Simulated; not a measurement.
# Band structure of Zr₂CO₂ MXene monolayer in an electric field

Zr₂CO₂ MXene monolayer, a = 3.291 Å in the plane. Calculated with the PBE functional (a plane-wave cutoff of 420 eV and 18 × 18 × 1 k-points). The field stands at right angles to the layer. Each panel has its zero at its own valence-band top.

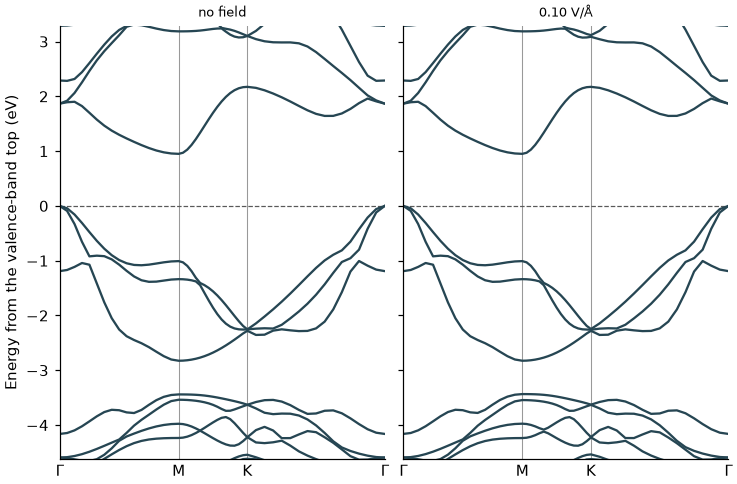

| field | gap on the path (eV) | smallest vertical gap (eV) | valence top | conduction bottom |
| --- | --- | --- | --- | --- |
| no field | 0.95 | 1.87 | Γ | M |
| 0.10 V/Å | 0.95 | 1.87 | Γ | M |

The gap on this path changes by less than 0.01 eV. Gaps from PBE tend to fall short of measured ones, often by a third or more.

Run times and hardware (PBE-D3(BJ), Zr2CO2, 5 atoms, k-mesh 18×18×1, cutoff 420 eV), all on 2 threads of Intel Xeon 6975P-C (Granite Rapids), shared host:

| run | wall time |
| --- | --- |
| SCF, bands and DOS | 25 s |
| SCF and bands (altered settings) | 14 s |
